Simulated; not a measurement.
Consider CH$_{2}$AlF$_{2}$Li.

Input

```
crystal:
  periodic: [false, false, false]
  atoms:
    - {symbol: C, position_ang: [-1.556903, 1.037349, -1.237834]}
    - {symbol: Al, position_ang: [-0.966801, -0.598927, -0.099444]}
    - {symbol: F, position_ang: [-0.574668, 2.058907, -0.789003]}
    - {symbol: F, position_ang: [-1.980448, -1.894475, -0.469458]}
    - {symbol: Li, position_ang: [0.552881, 1.392610, 0.435954]}
    - {symbol: H, position_ang: [-1.419750, 1.005310, -2.332129]}
    - {symbol: H, position_ang: [-2.534399, 1.506664, -1.033964]}
basis:
  gaussian:
    orbitals: def2-TZVPD
magnetization:
  spin_polarized: false
  initial_magnetization: 0
hamiltonian:
  xc: pbe0
output:
  forces: true
  orbitals: {seedname: orbitals}
```

Run with:

```sh
dft run input.yaml --threads 2 --pin off --max-ram 4350MiB --events-out events.jsonl --progress --plain --runs-dir runs
```

Geometry: PBE0-D3(BJ)/def2-SVP.

Method: isolated molecule in a Gaussian basis; Kohn-Sham density functional theory, functional PBE0.

Question: What can the converged electron density and electron localisation function tell about the bonding?

Answer: C–F (1.49 Å): ρ at the midpoint is about 1.5 e/Å³, with its minimum of 1.2 e/Å³ about 0.5 Å from C; the ELF peaks at about 0.80 between the atoms, as expected for a polar covalent bond.
Al–F (1.69 Å): ρ at the midpoint is about 0.84 e/Å³; the ELF peaks at about 0.85 in the valence shell of F, 0.5 Å from its nucleus, and is about 0.35 at the midpoint.
Li–F (1.79 Å): ρ is about 0.46 e/Å³ halfway; the ELF peaks at about 0.90 in the valence shell of F, 0.6 Å from its nucleus, and falls to about 0.05 next to Li (a largely ionic contact).
C–Al (2.08 Å): the density is about 0.61 e/Å³ at the midpoint; the ELF peaks at about 1 in the valence shell of C, 0.8 Å from its nucleus, and is about 0.90 at the midpoint.

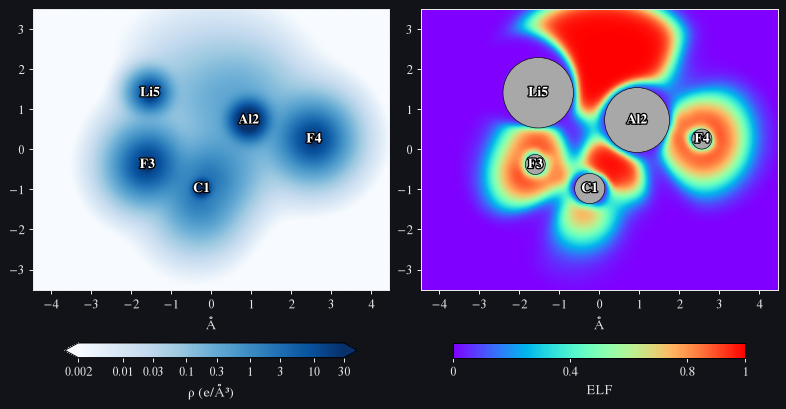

Computed electron density and electron localisation function on the plane of atoms Al2, C1 and F3, in this order. Grey discs cover the atomic cores in the ELF map. 

The run behind this (7 atoms in its input) took 4.2 s on 2 threads of Arm Neoverse V2. The host was shared, so the time is rough. The program was a development build.
